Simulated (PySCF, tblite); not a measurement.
**CH₄NOP, a cluster of ions as drawn: infrared bands, NMR shifts, interaction energy, core binding energies and electronic excitations**

Aim: the infrared bands, NMR shifts, interaction energy, core binding energies and electronic excitations of `[PH4+]` with `[N-]=C=O`.

Computed with tblite 0.8.0 and PySCF 2.14.0; each step states its level. No surroundings beyond the atoms listed, unless a continuum is named. Atoms count from 0, parts from 1.

## (1) Starting point

8 atoms, charge 0, multiplicity 1; geometry: rigid parts in contact. Parts: 1 = atoms 0–4, `[PH4+]`, charge 1; 2 = atoms 5–7, `[N-]=C=O`, charge -1.

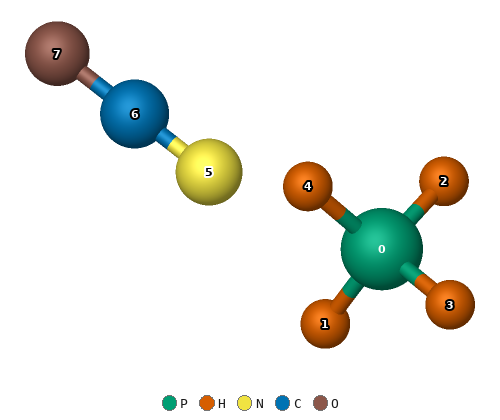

The starting geometry (phosphorus teal, hydrogen orange, nitrogen yellow, carbon blue, oxygen brown), atoms numbered.

## (2) Search for minima with GFN2-xTB

The job: settings as JSON, then the geometry in Å.

```
{"job": {"kind": "dock", "xc": "GFN2-xTB", "basis": "xTB"}, "charge": 0, "multiplicity": 1, "parts": [{"atoms": "0-4", "charge": 1, "multiplicity": 1}, {"atoms": "5-7", "charge": -1, "multiplicity": 1}]}
P      0.000021     0.000007     0.000033
H     -0.933469    -0.480947     0.887596
H     -0.543364     1.038474    -0.718651
H      0.375380    -1.005107    -0.859633
H      1.101432     0.447574     0.690654
N     -0.381923     1.451164     2.125795
C     -0.166125     2.234485     2.965165
O      0.057976     3.047937     3.836771
```

With the program's defaults for keys left out, this is: GFN2-xTB search for minima from random contacts, gas phase.

Launch:

```sh
$ OMP_NUM_THREADS=1 python cluster_run.py task.json out
```

The driver reads the jobs from task.json and runs them one after another.

Log:

```text
step      E/eV     max force
  0    -370.31699    3.617
  1    -370.13142   12.569
  2    -370.58224    1.663
  3    -370.70196    2.041
  4    -371.11912    4.796
  5    -371.48781    6.331
  6    -371.64194    5.482
  7    -371.82462    2.551
  8    -371.99580    1.449
  9    -372.09751    2.467
 10    -372.14340    1.420
 11    -372.17934    0.548
 12    -372.19985    0.971
 13    -372.22621    0.955
 14    -372.23308    0.334
 15    -372.23571    0.209
 16    -372.23852    0.470
 17    -372.24263    0.630
 18    -372.24667    0.488
 19    -372.25027    0.228
 20    -372.25371    0.433
 21    -372.25799    0.736
 22    -372.26261    0.750
 23    -372.26533    0.387
 24    -372.26624    0.076
 25    -372.26666    0.127
 26    -372.26723    0.232
 27    -372.26778    0.223
 28    -372.26820    0.110
 29    -372.26852    0.067
 30    -372.26892    0.166
 31    -372.26958    0.277
 32    -372.27044    0.287
 33    -372.27117    0.168
 34    -372.27165    0.074
 35    -372.27204    0.086
 36    -372.27233    0.117
 37    -372.27259    0.092
 38    -372.27289    0.053
 39    -372.27327    0.063
 40    -372.27371    0.100
 41    -372.27414    0.090
 42    -372.27448    0.059
 43    -372.27489    0.065
 44    -372.27544    0.089
 45    -372.27590    0.123
 46    -372.27595    0.170
 47    -372.27631    0.060
 48    -372.27638    0.026
 49    -372.27642    0.027
 50    -372.27644    0.034
 51    -372.27645    0.020
 52    -372.27645    0.010

distinct minima (kcal/mol above the one taken): 0.00 22.54
binding energy -169.277 kcal/mol
```

Hardware: 1 thread of Arm Neoverse V1, shared host.

Along the way:

| step | energy from step 0 (eV) | largest force (eV/Å) |
| --- | --- | --- |
| 0 | 0.0000 | 3.6165 |
| 2 | -0.2653 | 1.6632 |
| 4 | -0.8021 | 4.7964 |
| 6 | -1.3250 | 5.4814 |
| 8 | -1.6788 | 1.4493 |
| 10 | -1.8264 | 1.4204 |
| 12 | -1.8829 | 0.9707 |
| 14 | -1.9161 | 0.3344 |
| 16 | -1.9215 | 0.4699 |
| 18 | -1.9297 | 0.4881 |
| 20 | -1.9367 | 0.4333 |
| 22 | -1.9456 | 0.7509 |
| 24 | -1.9493 | 0.0753 |
| 26 | -1.9502 | 0.2318 |
| 28 | -1.9512 | 0.1099 |
| 30 | -1.9519 | 0.1656 |
| 32 | -1.9535 | 0.2874 |
| 34 | -1.9547 | 0.0740 |
| 36 | -1.9553 | 0.1173 |
| 38 | -1.9559 | 0.0532 |
| 40 | -1.9567 | 0.1004 |
| 42 | -1.9575 | 0.0592 |
| 44 | -1.9585 | 0.0889 |
| 46 | -1.9590 | 0.1703 |
| 48 | -1.9594 | 0.0266 |
| 50 | -1.9595 | 0.0333 |
| 52 | -1.9595 | 0.0096 |

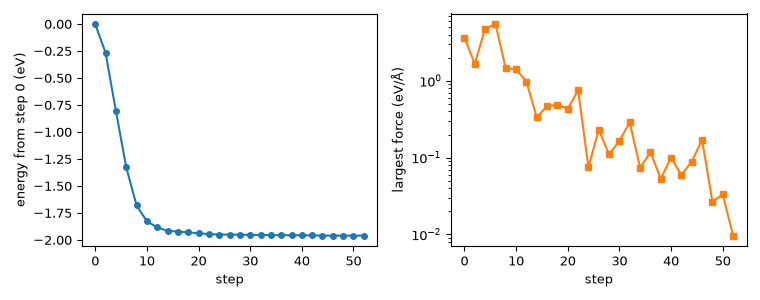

Energy and force, step by step.

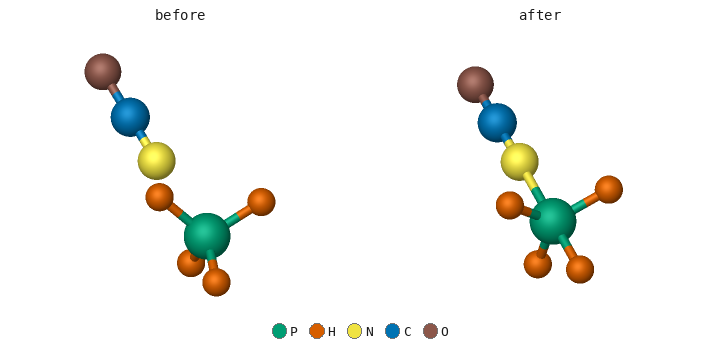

The geometry before (left) and after (right).

Distances of close pairs at the start and the end, largest changes first:

| bond | before (Å) | after (Å) | change (Å) |
| --- | --- | --- | --- |
| P0–N5 | 2.602 | 1.790 | -0.812 |
| P0–H3 | 1.375 | 1.455 | +0.080 |
| C6–O7 | 1.213 | 1.157 | -0.056 |
| N5–C6 | 1.168 | 1.189 | +0.021 |
| P0–H2 | 1.375 | 1.370 | -0.004 |
| P0–H4 | 1.375 | 1.371 | -0.004 |
| P0–H1 | 1.375 | 1.371 | -0.004 |

Bonds that formed: P0–N5.

Contacts between the parts in the structure taken on (a selection, picked against the atoms' radii; other short pairs can be missing):

| atoms | distance (Å) | kind (by distance and angle) | angle (°) |
| --- | --- | --- | --- |
| P0···N5 | 1.79 | bonding distance | – |

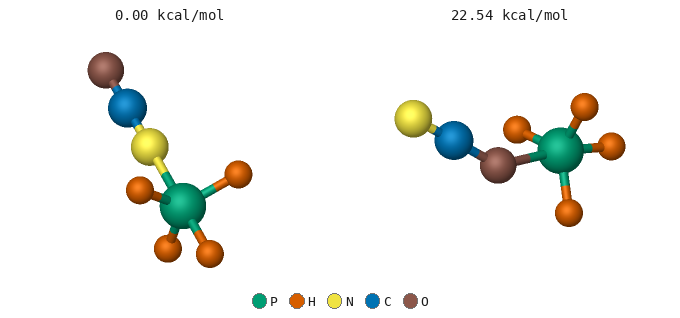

The minima found from 4 starts, with xTB energies counted from the lowest.

## (3) Harmonic vibrations: GFN2-xTB

The job: settings as JSON, then the geometry in Å.

```
{"job": {"kind": "ir", "xc": "GFN2-xTB", "basis": "xTB"}, "charge": 0, "multiplicity": 1, "parts": [{"atoms": "0-4", "charge": 1, "multiplicity": 1}, {"atoms": "5-7", "charge": -1, "multiplicity": 1}]}
P     -0.001168     0.239845     0.385815
H     -0.848685    -0.593927     1.067711
H     -0.512224     1.226912    -0.415659
H      0.089127    -0.687586    -0.731531
H      1.349410     0.173411     0.608981
N     -0.112423     1.381497     1.759793
C     -0.189831     2.131375     2.679307
O     -0.264277     2.862058     3.573313
```

With the program's defaults for keys left out, this is: GFN2-xTB harmonic vibrations, gas phase.

Log:

```text
mode    cm-1     km/mol
  1      63.3      0.85
  2      64.2      0.84
  3     450.9    243.78
  4     492.5     63.73
  5     493.1     63.51
  6     559.0      3.44
  7     560.5      3.86
  8     885.5     36.28
  9     885.6     36.34
 10    1074.1    417.58
 11    1327.1     27.92
 12    1327.6     28.02
 13    1469.1     13.25
 14    1981.6    350.42
 15    2394.6      1.97
 16    2480.8     72.37
 17    2481.9     72.08
 18    2497.5   1878.23
```

The strongest bands and the atoms that carry them:

| cm⁻¹ | km/mol | atoms |
| --- | --- | --- |
| 451 | 243.8 | P0 53 %, O7 22 %, C6 12 %, N5 10 % |
| 1074 | 417.6 | H2 31 %, H4 31 %, H1 31 % |
| 1982 | 350.4 | H3 95 % |
| 2481 | 72.4 | H1 57 %, H4 36 % |
| 2482 | 72.1 | H2 62 %, H4 28 % |
| 2498 | 1878.2 | C6 71 %, N5 16 %, O7 13 % |

Strongest bands of the parts alone (cm⁻¹, km/mol): part 1: 872 (6), 872 (6), 872 (6); part 2: 538 (72), 538 (72), 2466 (890).

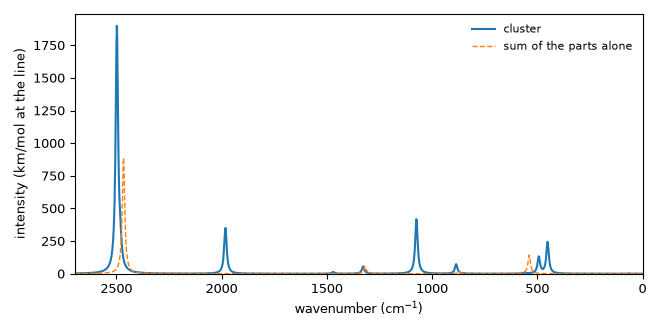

Infrared spectrum, unscaled, lines 14 cm⁻¹ wide, with the parts alone dashed.

On forming the cluster at 298.15 K and 1 atm (harmonic, kcal/mol): zero-point energy +3.21, all enthalpy terms beyond the electronic energy +2.53, −TΔS +8.97.

## (4) Optimising the geometry at PBE0-D3(BJ)/def2-SVPD

The job: settings as JSON, then the geometry in Å.

```
{"job": {"xc": "PBE0", "basis": "def2-SVPD", "d3": "d3bj", "grid": 2, "kind": "geom", "shake": 0.01}, "charge": 0, "multiplicity": 1, "parts": [{"atoms": "0-4", "charge": 1, "multiplicity": 1}, {"atoms": "5-7", "charge": -1, "multiplicity": 1}]}
P      0.019241     0.214288     0.389996
H     -0.854363    -0.598453     1.065555
H     -0.532424     1.224593    -0.424311
H      0.122357    -0.685328    -0.735057
H      1.346597     0.166731     0.598430
N     -0.116331     1.386317     1.757407
C     -0.180254     2.129377     2.679550
O     -0.248819     2.867509     3.568261
```

Log:

```text
step   0  E = -511.24289864  max force = 0.034399
step   1  E = -511.24852329  max force = 0.005886
step   2  E = -511.24860687  max force = 0.002550
step   3  E = -511.24864329  max force = 0.002921
step   4  E = -511.24866787  max force = 0.001042
step   5  E = -511.24867266  max force = 0.000196
optimisation converged
```

Wall time 26 s (1 thread of Arm Neoverse V1, shared host); peak memory 0.55 GiB.

Relaxation path:

| step | energy from step 0 (eV) | largest force component (eV/Å) |
| --- | --- | --- |
| 0 | 0.0000 | 1.7689 |
| 1 | -0.1531 | 0.3027 |
| 2 | -0.1553 | 0.1311 |
| 3 | -0.1563 | 0.1502 |
| 4 | -0.1570 | 0.0536 |
| 5 | -0.1571 | 0.0101 |

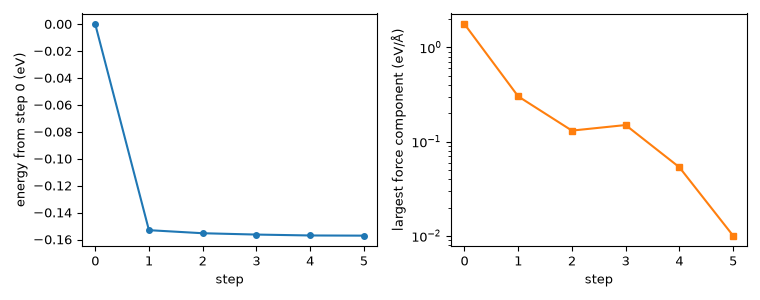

Energy and force, step by step.

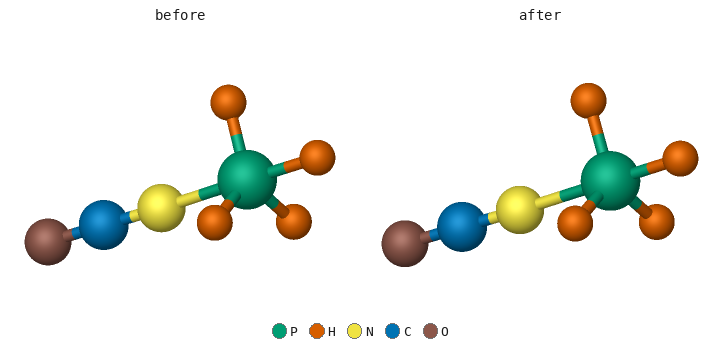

The geometry before (left) and after (right).

Distances of close pairs at the start and the end, largest changes first:

| bond | before (Å) | after (Å) | change (Å) |
| --- | --- | --- | --- |
| P0–N5 | 1.806 | 1.894 | +0.088 |
| P0–H4 | 1.344 | 1.408 | +0.064 |
| P0–H1 | 1.371 | 1.409 | +0.037 |
| C6–O7 | 1.157 | 1.180 | +0.022 |
| P0–H3 | 1.444 | 1.462 | +0.018 |
| N5–C6 | 1.186 | 1.194 | +0.008 |
| P0–H2 | 1.410 | 1.408 | -0.002 |

The end geometry stands in the next job.

| at the end point | value |
| --- | --- |
| point group (found at 0.08 Å tolerance) | C3v |
| rotational constants (GHz, main isotopes) | 84.440, 2.109, 2.109 |
| dipole moment (D) | 4.65 |

Contacts at the end point (a selection, picked against the atoms' radii; other short pairs can be missing):

| atoms | distance (Å) | kind (by distance and angle) | angle (°) |
| --- | --- | --- | --- |
| P0···N5 | 1.89 | bonding distance | – |

Against the parts relaxed at this level the binding energy is -135.5 kcal/mol, without counterpoise.

## (5) Nuclear shieldings: PBE0/pcSseg-1

The job: settings as JSON, then the geometry in Å.

```
{"job": {"kind": "nmr", "xc": "PBE0", "basis": "pcSseg-1"}, "charge": 0, "multiplicity": 1, "parts": [{"atoms": "0-4", "charge": 1, "multiplicity": 1}, {"atoms": "5-7", "charge": -1, "multiplicity": 1}]}
P     -0.008944     0.230209     0.431472
H     -0.878481    -0.606768     1.157882
H     -0.540533     1.253246    -0.376871
H      0.091489    -0.708538    -0.684773
H      1.375162     0.192685     0.688692
N     -0.140948     1.447291     1.876727
C     -0.202965     2.201594     2.800348
O     -0.265952     2.947996     3.711679
```

With the program's defaults for keys left out, this is: GIAO PBE0/pcSseg-1 NMR shielding, non-relativistic, gas phase.

Log:

```text
coarse grid: 7344 points
cycle   1  E = -511.3036219768  dE =  6.035e-01  |g| = 7.060e-01  |ddm| = 2.593e+00
cycle   2  E = -511.1000283606  dE =  2.036e-01  |g| = 1.274e+00  |ddm| = 1.176e+00
cycle   3  E = -511.3842118591  dE = -2.842e-01  |g| = 2.656e-01  |ddm| = 8.213e-01
cycle   4  E = -511.3978229725  dE = -1.361e-02  |g| = 7.406e-02  |ddm| = 1.986e-01
cycle   5  E = -511.3988781318  dE = -1.055e-03  |g| = 1.891e-02  |ddm| = 5.555e-02
cycle   6  E = -511.3989626412  dE = -8.451e-05  |g| = 2.474e-03  |ddm| = 1.659e-02
cycle   7  E = -511.3989641041  dE = -1.463e-06  |g| = 3.445e-04  |ddm| = 2.433e-03
final grid: 66824 points
cycle   8  E = -511.4323038412  dE =  5.031e-07  |g| = 1.002e-02  |ddm| = 1.641e-02
cycle   9  E = -511.4322311903  dE =  7.265e-05  |g| = 2.196e-02  |ddm| = 1.713e-02
cycle  10  E = -511.4323210976  dE = -8.991e-05  |g| = 1.934e-03  |ddm| = 1.290e-02
cycle  11  E = -511.4323219447  dE = -8.471e-07  |g| = 3.077e-04  |ddm| = 1.466e-03
cycle  12  E = -511.4323219624  dE = -1.766e-08  |g| = 6.133e-05  |ddm| = 2.300e-04
cycle  13  E = -511.4323219631  dE = -7.342e-10  |g| = 1.162e-05  |ddm| = 4.554e-05
converged SCF energy = -511.4323219631

GIAO shielding tensors (ppm)
atom      isotropic    diamagn.    paramagn.     s11        s22        s33       span
  0 P      563.380     956.313    -392.933    412.923    637.933    639.283    226.359
  1 H       24.067      25.758      -1.691     18.236     24.899     29.065     10.828
  2 H       24.095      25.886      -1.791     18.260     24.936     29.088     10.828
  3 H       27.212      28.544      -1.332     23.229     23.231     35.175     11.946
  4 H       24.060      25.816      -1.756     18.237     24.882     29.061     10.823
  5 N      161.800     341.642    -179.842     69.661     70.152    345.587    275.927
  6 C       74.740     258.988    -184.248    -28.230    -28.213    280.662    308.892
  7 O      237.231     400.440    -163.208    161.131    161.397    389.167    228.036

== part 1 alone, relaxed ==
coarse grid: 4104 points
cycle   1  E = -343.2748043939  dE =  1.504e-01  |g| = 1.961e-01  |ddm| = 1.700e+00
cycle   2  E = -343.2841367259  dE = -9.332e-03  |g| = 1.366e-01  |ddm| = 3.811e-01
cycle   3  E = -343.2883030252  dE = -4.166e-03  |g| = 9.585e-03  |ddm| = 1.582e-01
cycle   4  E = -343.2883124545  dE = -9.429e-06  |g| = 1.367e-03  |ddm| = 5.833e-03
final grid: 33416 points
cycle   5  E = -343.2947352322  dE = -6.794e-06  |g| = 2.608e-03  |ddm| = 1.223e-02
cycle   6  E = -343.2947360910  dE = -8.588e-07  |g| = 2.095e-03  |ddm| = 5.092e-03
cycle   7  E = -343.2947370169  dE = -9.259e-07  |g| = 7.461e-05  |ddm| = 2.139e-03
cycle   8  E = -343.2947370187  dE = -1.740e-09  |g| = 4.664e-06  |ddm| = 1.068e-04
cycle   9  E = -343.2947370187  dE = -6.935e-12  |g| = 4.254e-07  |ddm| = 8.331e-06
converged SCF energy = -343.2947370187

GIAO shielding tensors (ppm)
atom      isotropic    diamagn.    paramagn.     s11        s22        s33       span
  0 P      458.368     966.128    -507.760    458.366    458.368    458.371      0.005
  1 H       25.111      25.983      -0.872     21.715     21.715     31.903     10.188
  2 H       25.111      25.981      -0.870     21.715     21.715     31.903     10.188
  3 H       25.111      25.982      -0.871     21.715     21.715     31.903     10.188
  4 H       25.111      25.982      -0.871     21.715     21.715     31.903     10.188

== part 2 alone, relaxed ==
coarse grid: 3240 points
cycle   1  E = -167.7865540711  dE =  3.553e-01  |g| = 7.505e-01  |ddm| = 1.725e+00
cycle   2  E = -167.6755354015  dE =  1.110e-01  |g| = 1.101e+00  |ddm| = 1.104e+00
cycle   3  E = -167.8920433413  dE = -2.165e-01  |g| = 8.893e-02  |ddm| = 5.898e-01
cycle   4  E = -167.8936586081  dE = -1.615e-03  |g| = 3.294e-02  |ddm| = 7.812e-02
cycle   5  E = -167.8936992271  dE = -4.062e-05  |g| = 2.884e-02  |ddm| = 3.556e-02
cycle   6  E = -167.8938751617  dE = -1.759e-04  |g| = 1.322e-03  |ddm| = 1.750e-02
cycle   7  E = -167.8938754973  dE = -3.356e-07  |g| = 1.232e-04  |ddm| = 1.016e-03
final grid: 33408 points
cycle   8  E = -167.9207551277  dE =  6.386e-06  |g| = 9.208e-03  |ddm| = 9.646e-03
cycle   9  E = -167.9206933395  dE =  6.179e-05  |g| = 1.998e-02  |ddm| = 1.627e-02
cycle  10  E = -167.9207693926  dE = -7.605e-05  |g| = 2.136e-03  |ddm| = 1.226e-02
cycle  11  E = -167.9207703680  dE = -9.754e-07  |g| = 1.984e-04  |ddm| = 1.132e-03
cycle  12  E = -167.9207703752  dE = -7.256e-09  |g| = 4.191e-05  |ddm| = 1.418e-04
cycle  13  E = -167.9207703756  dE = -3.810e-10  |g| = 7.442e-06  |ddm| = 3.637e-05
converged SCF energy = -167.9207703756

GIAO shielding tensors (ppm)
atom      isotropic    diamagn.    paramagn.     s11        s22        s33       span
  0 N      163.257     340.638    -177.381     71.393     71.394    346.983    275.590
  1 C       53.399     257.733    -204.334    -64.405    -64.405    289.007    353.412
  2 O      275.028     404.723    -129.695    203.493    203.494    418.098    214.605
```

Wall time 8.3 s (1 thread of Arm Neoverse V1, shared host); peak memory 0.46 GiB.

No reference compound was run at this level, so shieldings alone are listed. Atoms listed in one row are averaged.

| atoms | environment | σ (ppm) |
| --- | --- | --- |
| C6 | carbon bonded to N, O | 74.7 |
| H1, H2, H4 | hydrogen on a phosphorus bonded to N | 24.07 |
| H3 | hydrogen on a phosphorus bonded to N | 27.21 |
| P0 | phosphorus bonded to N, 4 H | 563.4 |
| N5 | nitrogen bonded to C, P | 161.8 |
| O7 | oxygen bonded to C | 237.2 |

Charges from the same density, by scheme (e):

| atoms | Mulliken | IAO | Hirshfeld | ESP fit |
| --- | --- | --- | --- | --- |
| P0 | 0.40 | 0.78 | 0.33 | 0.39 |
| N5 | -0.81 | -0.67 | -0.28 | -0.65 |
| C6 | 0.58 | 0.48 | 0.17 | 0.61 |
| O7 | -0.40 | -0.44 | -0.25 | -0.46 |

ESP fit charges:

| atom | value (e) |
| --- | --- |
| P0 | 0.39 |
| H1 | 0.09 |
| H2 | 0.09 |
| H3 | -0.16 |
| H4 | 0.09 |
| N5 | -0.65 |
| C6 | 0.61 |
| O7 | -0.46 |

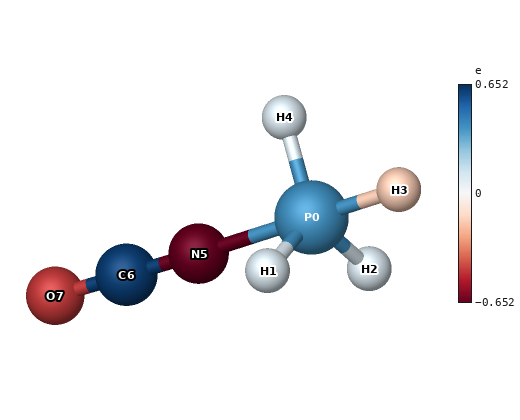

ESP fit charges, as colours on the atoms.

Mayer bond orders: N5–C6 2.15, C6–O7 1.97, P0–N5 0.44.

Against the parts alone, each relaxed by itself:

| atom | σ alone (ppm) | σ in the cluster | shift on binding (ppm) |
| --- | --- | --- | --- |
| P0 | 458.37 | 563.38 | -105.01 |
| O7 | 275.03 | 237.23 | +37.80 |
| C6 | 53.40 | 74.74 | -21.34 |
| N5 | 163.26 | 161.80 | +1.46 |
| H3 | 25.11 | 27.21 | -2.10 |
| H4 | 25.11 | 24.06 | +1.05 |
| H1 | 25.11 | 24.07 | +1.04 |
| H2 | 25.11 | 24.09 | +1.02 |

(Part 1 of 4 ends here.)
